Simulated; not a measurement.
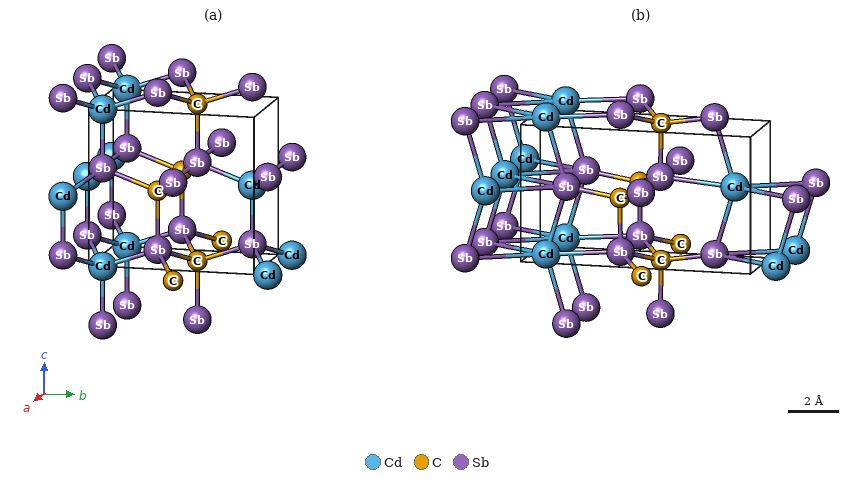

The structure of solid CdSb$_{2}$C (a generated structure, set up in Pmn2_1) before (left) and after (right) a relaxation, at one scale.

The picture is a ball-and-stick view of the cell of the calculation, seen slightly off an axis.

Method: DFT, PBEsol, plane waves, PAW. (plane-wave cutoff 420 eV; k-point mesh 6 × 4 × 4; occupations fermi dirac; smearing width 0.03 eV; no spin polarisation; cell and atoms relaxed; force threshold 0.01 eV/Å; at most 120 steps)

Summarise the run.

Answer. After 24 accepted moves (29 points after the start) the energy has fallen by 5.318 eV per cell of the calculation. The largest force component goes from 4.3 to 0.0035 eV/Å. The pressure goes from 10.18 to 0.00 GPa. The line search rejected the trial steps at points 11, 19 of the run. The SCF was repeated 3 times at an unchanged geometry on a basis and grid sized afresh for the cell, which shifted the energy by 0.249 eV per cell of the calculation at most. The largest moves relative to the cell, 1.17 Å, are those of Sb atoms. Largest moves by element: Sb 1.17 Å, Cd 0.46 Å, C 0.15 Å. Cell: a 4.003 → 3.224 Å (−19.4 %), b 6.933 → 9.655 Å (+39.2 %), c 6.537 → 5.702 Å (−12.8 %). Volume −2.2 %. Some distances before and after: Cd–Sb 4.086 → 2.976 Å, Cd–Sb 2.451 → 3.397 Å, Cd–Sb 2.451 → 3.138 Å, Cd–Sb 2.451 → 2.976 Å. New bonds form, among them: Cd–Sb (4.09 → 2.98 Å). Bond angles that change, for instance: Sb–Cd–Sb 109.5° → 56.7°, Cd–Sb–Cd 109.5° → 56.7°, Sb–Cd–Sb 109.5° → 151.3°. The space group stays Pmn2_1 (No. 31). The run took 2.7 min on 4 threads of Intel(R) Xeon(R) Platinum 8488C (Sapphire Rapids) (shared host), peak memory 0.77 GiB.
